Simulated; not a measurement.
# States layer by layer in Na/Al(110)

The density of states of Na/Al(110), projected onto the atoms of each layer (LDA, 4 × 5 k-points in the plane). Symbols along the top name the layers, the dashed line is the Fermi level. The brightest or darkest 1 % of values share one colour.

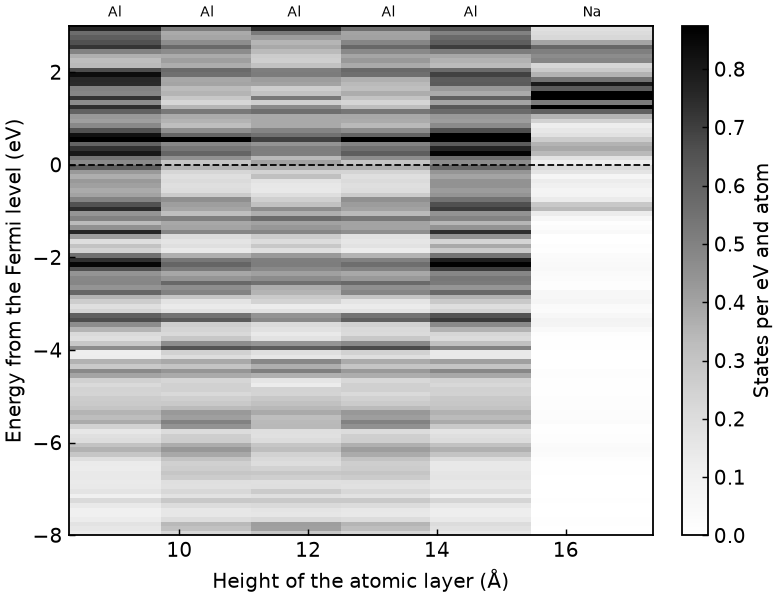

Within 1 eV of the Fermi level the Al layers at 9.0 and 14.5 Å have the most states, 0.59 per eV and atom, and the Na layer at 16.4 Å (one atom a cell, where full layers have four) the fewest, 0.20. There is one Na atom to 46.4 Å² of surface. Na sits on the upper face alone, in hollows; whether it would rather sit elsewhere isn't told here. The lower face is bare. Only some of the empty bands were computed, so the map stops below the last of them and may lack states near its top.

Run time: 3.5 min on 4 threads of Arm Neoverse N1, shared host (relaxation of atoms and DOS, LDA, NaAl20, 21 atoms, k-mesh 4×5×1, cutoff 420 eV).
